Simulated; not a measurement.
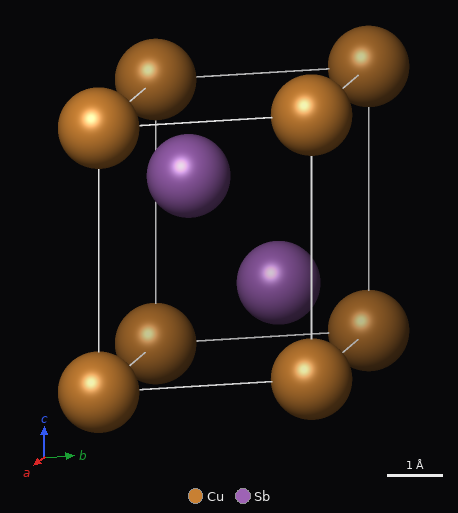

Crystal structure, spheres-only style, seen slightly off an axis. The parallelepiped is the conventional unit cell.

CuSb2, space group P-3m1 (No. 164), a = 4.032 Å, b = 4.032 Å, c = 4.961 Å, α = 90.00°, β = 90.00°, γ = 120.00°. The structure comes from a structure type filled with these elements by a generator (whether the compound takes this form wasn't checked). Earlier steps of the study, as a rule a relaxation of our own, may have changed the cell and positions, so they can lie some per cent off the listed ones. It was run through an electronic-structure code as a DFT input.

This one geometry was computed with an electronic-structure code (DFT, plane waves, PAW) at four levels of theory: PBE with spin-orbit coupling, r2SCAN, PBEsol and LDA.

> Which level gives the highest pressure at this volume, and what does that say about its equilibrium volume?

Highest: PBE with spin-orbit coupling (0.1 GPa), which points to the largest equilibrium volume. Lowest, with the smallest volume: LDA (-5.6 GPa). Levels within 0.5 GPa of each other can't be told apart.

> How does the band gap change with the level of theory?

All levels give a metal.

> Collect the results in a table.

| level | cutoff (eV) | k-mesh of the run's cell | gap (eV) | pressure (GPa) |
| --- | --- | --- | --- | --- |
| PBE with spin-orbit coupling | 420 | 10×10×8 | metal | 0.1 |
| r2SCAN | 500 | 10×10×8 | metal | -1.8 |
| PBEsol | 420 | 10×10×8 | metal | -3.7 |
| LDA | 420 | 10×10×8 | metal | -5.6 |

Gaps are taken on the k-mesh, the band path or extra points of each run.

Wall time of the runs with 3 atoms in the input: LDA single point, 5.5 s; PBEsol single point, 6.4 s; r2SCAN single point, 17 s; PBE single point with spin-orbit coupling, 53 s. They ran on 2 threads of Arm Neoverse V2. Launch command: `dft run input.yaml --threads 2 --pin off --max-ram 2662MiB --backend cpu --events-out ev --progress --plain --runs-dir out`. This isn't a like-for-like benchmark. The hosts were shared, so the times are rough. The program was a development build.
